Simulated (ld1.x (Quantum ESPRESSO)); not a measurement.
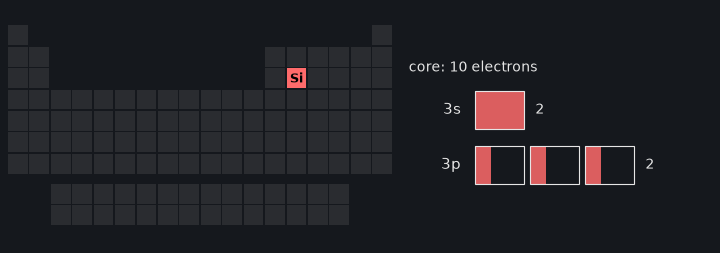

*Left, the place of silicon in the periodic table; right, the valence shells of the reference configuration: a box for each of the 2l + 1 orbitals, shaded by the share of the shell that is filled, with the electron count at the right.*

# Run report: Si, pseudopotential generation

System: silicon (Si, Z = 14), core [Ne], reference valence 3s2 3p2, valence charge 4.
Method: RRKJ potential, PBEsol, non-relativistic, made with ld1.x (Quantum ESPRESSO) 7.5.

## Input file
```
 &input
   title='Si', zed=14., rel=0, dft='PBESOL', iswitch=3,
   config='[Ne] 3s2 3p2',
   nld=2, rlderiv=2.50, eminld=-3.0, emaxld=5.0, deld=0.02
 /
 &inputp
   pseudotype=2, tm=.false., lloc=1,
   nlcc=.true., new_core_ps=.true., rcore=1.15,
   file_pseudopw='Si.UPF', file_wfcaegen='ae.wfc', file_wfcncgen='nc.wfc', file_beta='beta', file_chi='chi'
 /
2
3S  1  0   2.00   0.00  1.40  1.40  0.0
3P  2  1   2.00   0.00  2.30  2.30  0.0
 &test
   configts(1)='3s2 3p2'
 /
```

Run as:
```bash
ld1.x < Si.in > Si.out
```

## Output
```
     Program LD1 v.7.5
     --------------------------- All-electron run ----------------------------

     Si

     atomic number is 14.00
     dft =PBESOL   lsd =0 sic =0 latt =0  beta=0.20 tr2=1.0E-14
     Exchange-correlation= PBESOL
                           (   1   4  10   8   0   0   0)
     mesh =1141 r(mesh) = 100.57892 a.u. xmin = -7.00 dx = 0.01250
     1 Ry =  13.60569312 eV

     n l     nl                  e(Ry)          e(Ha)          e(eV)
     1 0     1S 1( 2.00)      -130.6515       -65.3258     -1777.6044
     2 0     2S 1( 2.00)       -10.1776        -5.0888      -138.4739
     2 1     2P 1( 6.00)        -7.0159        -3.5080       -95.4566
     3 0     3S 1( 2.00)        -0.7882        -0.3941       -10.7240
     3 1     3P 1( 2.00)        -0.2989        -0.1494        -4.0661

     final scf error:  8.8E-15 reached in  22 iterations

     Etot =    -577.335511 Ry,    -288.667756 Ha,   -7855.049797 eV

     Ekin =     576.346310 Ry,     288.173155 Ha,    7841.591021 eV
     Encl =   -1377.203960 Ry,    -688.601980 Ha,  -18737.814443 eV
     Eh   =     263.603815 Ry,     131.801907 Ha,    3586.512611 eV
     Exc  =     -40.081676 Ry,     -20.040838 Ha,    -545.338986 eV

     normalization and overlap integrals

     s(1S/1S) =  1.000000  <r> =   0.1118  <r2> =    0.0168  r(max) =   0.0732
     s(2S/2S) =  1.000000  <r> =   0.5707  <r2> =    0.3893  r(max) =   0.4543
     s(2P/2P) =  1.000000  <r> =   0.5385  <r2> =    0.3661  r(max) =   0.3861
     s(3S/3S) =  1.000000  <r> =   2.1710  <r2> =    5.4934  r(max) =   1.7967
     s(3P/3P) =  1.000000  <r> =   2.7894  <r2> =    9.3632  r(max) =   2.1672

     ------------------------ End of All-electron run ------------------------

     --------------------- Generating NC pseudopotential ---------------------

      Generating local pot.: lloc=1, matching radius rcloc =   2.3000

      Computing core charge for nlcc:

       r > 1.16 : true rho core
      Core charge pseudized with two Bessel functions
      Integrated core pseudo-charge :   3.87
     Message from routine compute phi:
     negative determinant

      ld=   0.665197 f2ae -1.432231 faenor  0.162877
           0        1142        1141   100.57891772890692

 %%%%%%%%%%%%%%%%%%%%%%%%%%%%%%%%%%%%%%%%%%%%%%%%%%%%%%%%%%%%%%%%%%%%%%%%%%%%%%
     Error in routine compute_chi (1):
     n is too large
 %%%%%%%%%%%%%%%%%%%%%%%%%%%%%%%%%%%%%%%%%%%%%%%%%%%%%%%%%%%%%%%%%%%%%%%%%%%%%%

     stopping ...
```

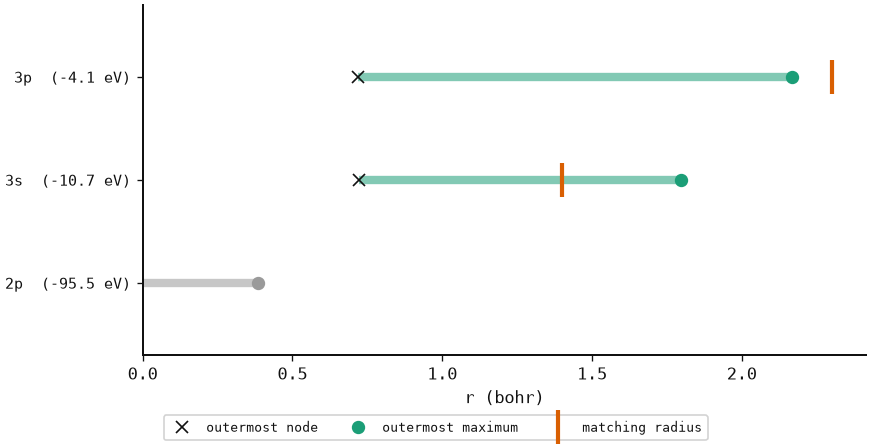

*Outer shells of the all-electron reference atom: each bar runs from the outermost node (or the nucleus) to the outermost maximum of u(r); the tick is the radius chosen for the pseudo-wave. Shells without a tick have no pseudo-wave of their own. Levels, nodes and maxima are from ld1.x, non-relativistic.*

- Radii against the shells: 3s: 1.40 bohr, between node and maximum; 3p: 2.30 bohr, outside the maximum.

## What the run reported

| quantity | value |
| --- | --- |
| outcome | ended with an error |
| hardware | 1 CPU thread, shared host |

## What went wrong

The generator stopped with the message “compute_chi: n is too large”. In words: the routine that builds χ = (ε − T − V_loc)φ ran off the radial mesh.

Run time: the calculation behind this lasted 0.06 s of wall time on one thread (processor not recorded).
